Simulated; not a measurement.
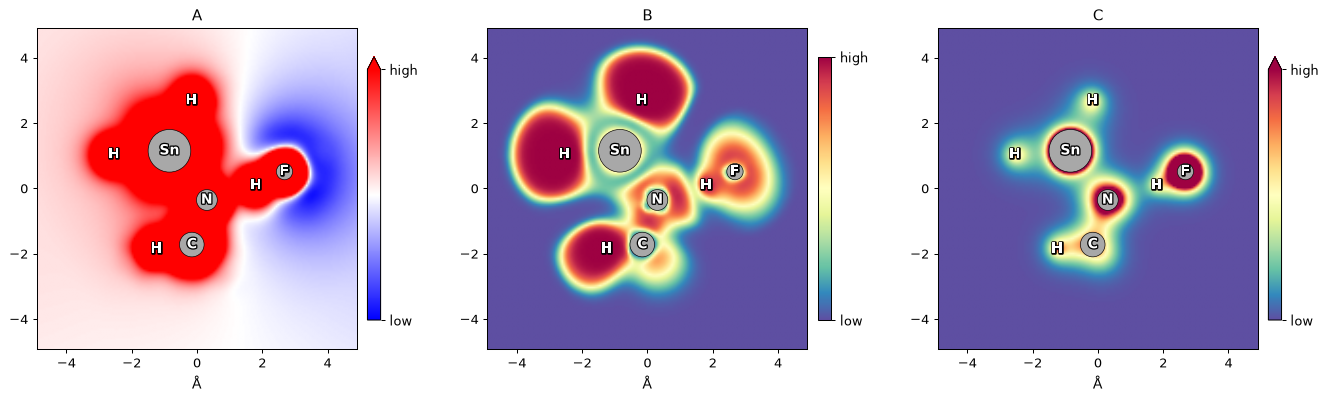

CH5NSn···HF: 3 fields on the plane of atoms N3, Sn1 and H6, with unlabelled colour scales. Grey discs cover the atomic cores.

The product side of a reaction path; geometry: PBE0-D4/def2-TZVP; core potentials replace the inner electrons of Sn.

Method: RKS PBE0-D4/def2-TZVPP.

The calculation's input:

```
crystal:
  periodic: [false, false, false]
  atoms:
    - {symbol: Sn, position_ang: [-1.334860, 0.049434, -1.032993]}
    - {symbol: F, position_ang: [1.018162, -2.555647, -0.327690]}
    - {symbol: N, position_ang: [0.190015, -0.196633, 0.063519]}
    - {symbol: C, position_ang: [0.727265, 0.815946, 0.936091]}
    - {symbol: H, position_ang: [0.772124, -1.633252, -0.113145]}
    - {symbol: H, position_ang: [-1.858520, -1.222350, -2.009012]}
    - {symbol: H, position_ang: [-2.220722, 1.507389, -1.088391]}
    - {symbol: H, position_ang: [0.742200, 0.441395, 1.967006]}
    - {symbol: H, position_ang: [0.193845, 1.775227, 0.939958]}
    - {symbol: H, position_ang: [1.770589, 1.018489, 0.664454]}
basis:
  gaussian: {orbitals: def2-TZVPP}
hamiltonian: {xc: pbe0, dispersion: d4}
output: {orbitals: {seedname: orbitals}}
```

Command:

```sh
dft run in.yaml --threads 4 --pin off --events-out ev --progress --plain --max-ram 9574MiB
```

**The panels show electron density, electron localisation function and electrostatic potential in some order. Assign them.**

Panel A: electrostatic potential (strongly positive close to the atoms, with negative regions outside electron-rich atoms). Panel B: electron localisation function. Panel C: electron density. From the grid: N3···H5 (1.56 Å): the density falls to about 0.51 e/Å³ on the way; the ELF peaks at about 0.95 between the atoms (a closed-shell contact with the geometry of a hydrogen bond). C–N (1.44 Å): ρ is about 2 e/Å³ halfway; the ELF peaks at about 0.90 between the atoms (a covalent bond).

The PBE0-D4/def2-TZVPP run behind this (10 atoms in its input) took 2.2 s on 4 threads of Arm Neoverse V2. The host was shared, so the time is rough. The program was a development build.
